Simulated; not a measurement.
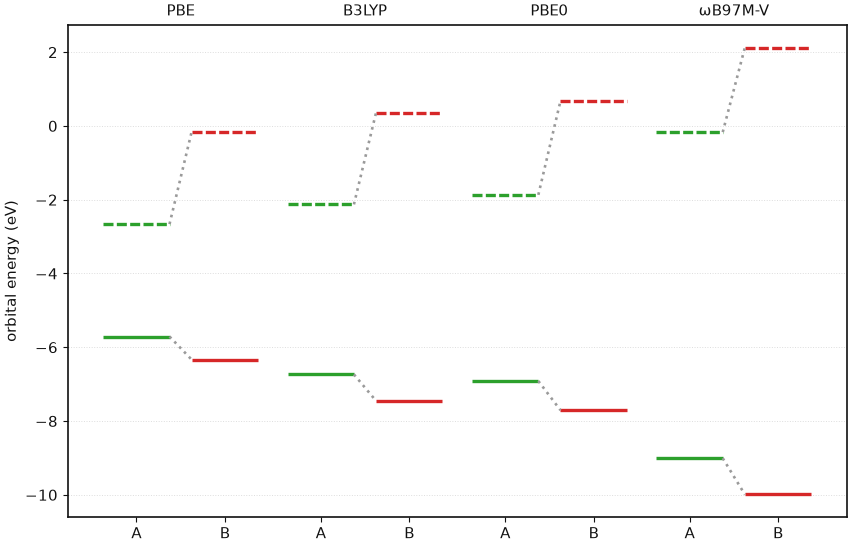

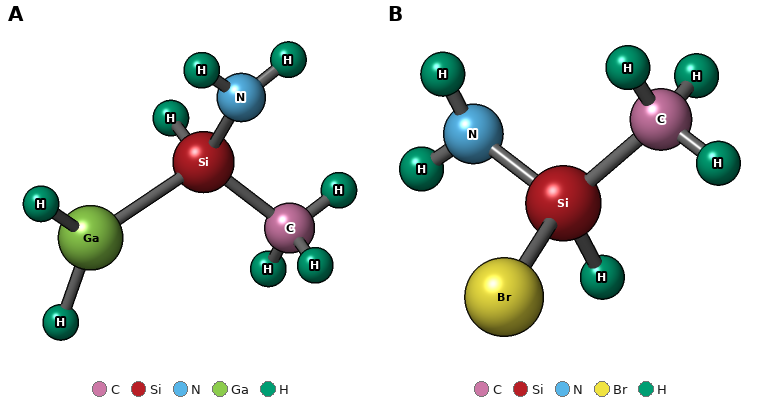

One change: A, CH₈GaNSi (SMILES C[Si@H](N)[GaH2]), becomes B, CH₆BrNSi (SMILES C[Si@H](N)Br). GaH₂ on Si is replaced by Br. HOMO (solid) and LUMO (dashed) computed in def2-TZVPP at PBE0-D4/def2-TZVP geometries, both minima by their frequencies, gas phase. Empty levels above zero depend strongly on the basis.

### What does the change do to HOMO and LUMO?

PBE: the HOMO falls by 0.63 eV, the LUMO rises by 2.50 eV, and the separation goes from 3.05 to 6.18 eV. B3LYP: the HOMO falls by 0.72 eV, the LUMO rises by 2.49 eV, and the separation goes from 4.61 to 7.81 eV. PBE0: the HOMO falls by 0.79 eV, the LUMO rises by 2.54 eV, and the separation goes from 5.05 to 8.38 eV. ωB97M-V: the HOMO falls by 0.98 eV, the LUMO rises by 2.29 eV, and the separation goes from 8.84 to 12.12 eV.

### Do the functionals agree on the effect?

They agree on the direction for both levels; the HOMO shift lies between −0.98 and −0.63 eV and the LUMO shift between 2.29 and 2.54 eV, while the separations themselves differ by up to 5.9 eV between functionals.
